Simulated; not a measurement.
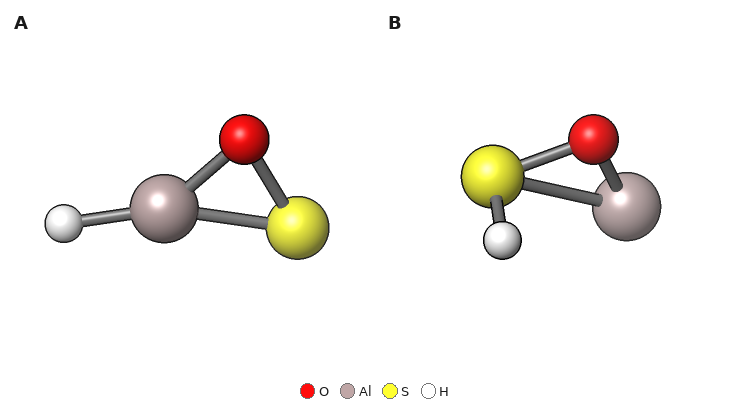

2 stationary structures of one formula. Geometries: PBE0-D4/def2-TZVP. Electronic energies: ωB97M-V/def2-TZVPP, without zero-point energy. No frequency run is at hand to confirm each as a minimum.

> Rank them by energy, lowest first.

B is lowest (C1); A lies 43.6 kJ/mol above it (Cs).

Give E(B) − E(A) in kJ/mol at these levels too: PBE0-D4/def2-TZVPP; PBE-D4/def2-TZVPP; RHF-CCSD(T) (frozen core)/def2-TZVPP; r2SCAN-D4/def2-TZVPP; ωB97M-V/def2-TZVPP; PBE0-D4/def2-TZVP; B3LYP-D4/def2-TZVPP.

| level | E(B) − E(A) (kJ/mol) |
| --- | --- |
| PBE0-D4/def2-TZVPP | −38.7 |
| PBE-D4/def2-TZVPP | −37.8 |
| RHF-CCSD(T) (frozen core)/def2-TZVPP | −34.3 |
| r2SCAN-D4/def2-TZVPP | −20.5 |
| ωB97M-V/def2-TZVPP | −43.6 |
| PBE0-D4/def2-TZVP | −37.8 |
| B3LYP-D4/def2-TZVPP | −39.7 |

Timing: 14 timed runs behind this (inputs of 4 atoms) took 1.1 to 12 s of wall time each (median 2.7 s), on 2 threads of Arm Neoverse V1. The hosts were shared with other jobs. The program was a development build.
